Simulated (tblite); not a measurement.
**Run report: C5H7Cl3Si, frequency calculation**

The run: frequency calculation of C5H7Cl3Si. Method and program: GFN2-xTB harmonic vibrations, gas phase (tblite 0.8.0).

It belongs to a series of runs on one base structure; here: H on C replaced by CCl3.

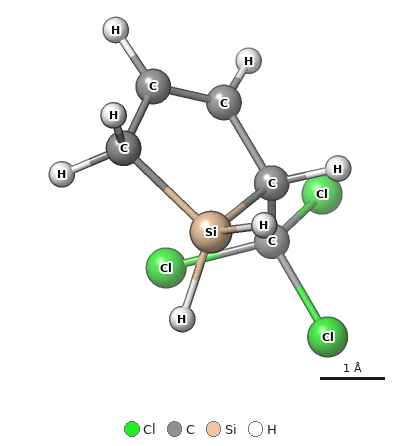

*The structure as given in the input (ball-and-stick view, seen at a tilt).*

## The input
```
{"job": {"kind": "ir", "xc": "GFN2-xTB", "basis": "xTB"}, "charge": 0, "multiplicity": 1}
Cl    -1.467856    -1.295616    -1.436094
C     -1.931859    -0.128470    -0.184366
Cl    -3.044103    -0.953849     0.950396
Cl    -2.847223     1.186909    -0.960792
C     -0.709519     0.414801     0.498475
C      0.075225    -0.694729     1.143525
C      1.288461    -0.958049     0.691499
C      1.848373    -0.139456    -0.431534
Si     0.527042     1.194595    -0.757133
H     -1.053197     1.120545     1.259408
H     -0.386704    -1.248337     1.946649
H      1.899976    -1.745582     1.106564
H      2.032689    -0.778677    -1.296589
H      2.817354     0.271127    -0.146525
H      0.911338     2.520571    -0.268128
H      0.032402     1.243160    -2.126764
```

The first line tells a small driver script what to run in tblite; the rest is the geometry in Å.

Run on 1 CPU thread, shared host.

Run as:
```bash
OMP_NUM_THREADS=1 python <driver script> task.json out
```

## What the program printed
```
mode    cm-1     km/mol
  1      39.2      0.28
  2      73.7      0.11
  3     122.5      1.67
  4     151.8      0.27
  5     198.1      2.31
  6     217.4      3.43
  7     260.3      5.18
  8     294.3      4.23
  9     322.2      2.43
 10     388.2      6.72
 11     451.2     20.81
 12     471.2     20.64
 13     521.2      1.58
 14     586.0     25.46
 15     632.1      2.45
 16     655.3    156.68
 17     668.3     20.85
 18     680.0     35.02
 19     738.6     32.88
 20     747.2     22.97
 21     777.1    164.09
 22     807.4     90.91
 23     826.7     38.16
 24     902.9      1.07
 25     990.8      5.50
 26    1031.2      9.26
 27    1070.0     58.01
 28    1092.9     10.86
 29    1124.2     12.53
 30    1194.5     13.23
 31    1236.8      7.12
 32    1242.7     26.21
 33    1307.8     14.56
 34    1452.0     14.94
 35    1711.4     12.18
 36    2269.1    328.46
 37    2332.1    212.83
 38    2942.1     14.53
 39    2966.2     25.75
 40    2992.1     16.07
 41    3073.8     24.63
 42    3092.1     34.87
```

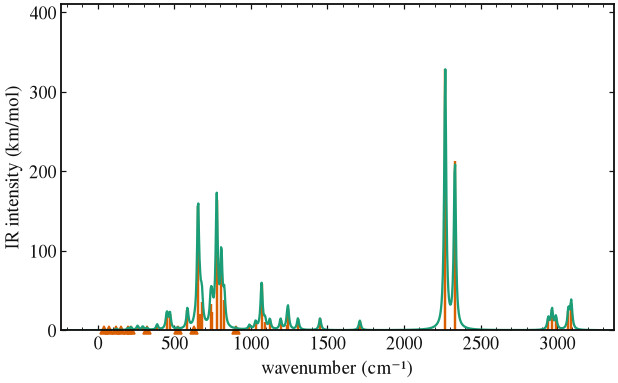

*Harmonic infrared spectrum, unscaled: sticks (degenerate modes added up, dark ones marked on the axis) with a Lorentzian envelope of 16 cm⁻¹ full width, scaled to the tallest stick.*

42 modes from 39 to 3092 cm⁻¹, none imaginary. The strongest line is at 2269 cm⁻¹ (328 km/mol).

## Results in brief

- outcome: converged
- total energy: −806.3566 eV
- zero-point energy: 63.8370 kcal/mol
- wall time: 1 s
- peak memory: 0.18 GiB

Hardware used: one thread of Arm Neoverse V1. The machine was shared with other jobs.
